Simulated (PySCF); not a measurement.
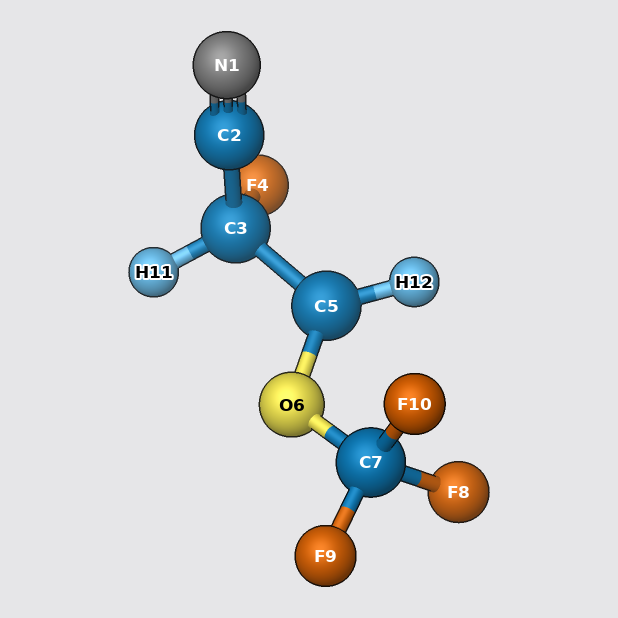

Charge 0, doublet. The geometry was computed by an optimisation with GFN2-xTB. No frequency run is at hand to confirm it as a minimum. Method: UKS B3LYP, pcH-1 on C F H N O, non-relativistic (PySCF 2.14.0). Fermi-contact and spin-dipolar terms alone, no spin-orbit part.

Question. Which nucleus has the largest dipolar (anisotropic) hyperfine coupling?

Answer. 13C at C5: principal values −83.4, −81.5, 164.9 MHz.

List the isotropic and dipolar parts for the nuclei with the largest dipolar parts, one of each equivalent set.

```csv
atom,isotope,a_iso (MHz),dipolar part (MHz)
C5,13C,109.2,"−83.4, −81.5, 164.9"
F4,19F,151.0,"−56.4, −47.6, 104.0"
O6,17O,−16.1,"−49.3, 23.5, 25.9"
H12,1H,−63.2,"−37.6, −1.9, 39.5"
F10,19F,1.2,"−15.4, −10.9, 26.3"
F8,19F,4.5,"−11.2, −5.9, 17.0"
H11,1H,15.3,"−6.0, −4.3, 10.3"
F9,19F,−3.4,"−6.3, −1.6, 7.9"
```

The PySCF run behind this (12 atoms in its input) needed 66 s of wall time on one thread of Arm Neoverse V2, with a peak memory of 1 GiB. The host was shared with other jobs, which can slow a run.
